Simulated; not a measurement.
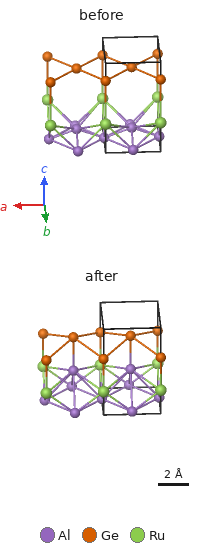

The structure of solid Al3Ge2Ru (a generated structure, set up in P4mm) (coarse preliminary run) before (top) and after (bottom) a relaxation, at one scale.

The picture is a ball-and-stick view of the cell of the calculation, repeated 2 × 1 × 1 with one cell outlined, seen from a free direction.

All numbers below come from DFT PBE, scalar-relativistic, plane waves, PAW. Set-up: plane-wave cutoff 420 eV; k-point mesh 4 × 4 × 4; occupations gaussian; smearing width 0.1 eV; no spin polarisation; cell and atoms relaxed; force threshold 0.04 eV/Å; at most 70 steps.

Summarise the run.

After 11 accepted moves (12 points after the start) the energy has fallen by 2245 meV per atom. The largest force component goes from 16 to 0.015 eV/Å. The pressure goes from 48.78 to −0.05 GPa. The SCF was repeated once at an unchanged geometry on a basis and grid sized afresh for the cell, which shifted the energy by 0.4 meV per atom at most. An Al atom moves most relative to the cell: 1.58 Å along +c. By element the largest moves are Al 1.58 Å, Ge 1.00 Å, Ru 0.33 Å. Cell: a = b 3.758 → 3.906 Å (+3.9 %), c 6.890 → 6.606 Å (−4.1 %). Volume +3.6 %. Near-neighbour distances that change, for instance: Al–Ge 4.659 → 2.570 Å, Al–Ge 2.231 → 4.036 Å, Al–Al 2.014 → 2.968 Å, Ge–Ru 3.329 → 2.521 Å. Near contacts open: Al–Ge (2.23 → 4.04 Å). Among the angles between lasting bonds that change: Ge–Ge–Ge 179.2° → 151.7°, Ge–Ge–Ge 90.0° → 86.6°. The space group stays P4mm (No. 99).

Limits of the set-up: the k-point mesh may be coarse for a cell with partly filled bands.

The PBE cell relaxation behind this (6 atoms in its input) needed 66 s of wall time on one thread of Arm Neoverse V2, with a peak memory of 0.35 GiB. Command: `dft run input.yaml --threads 1 --pin off --max-ram 2560MiB --backend cpu --events-out ev --progress --plain --runs-dir out`. The host was shared with other jobs. The program was a development build.
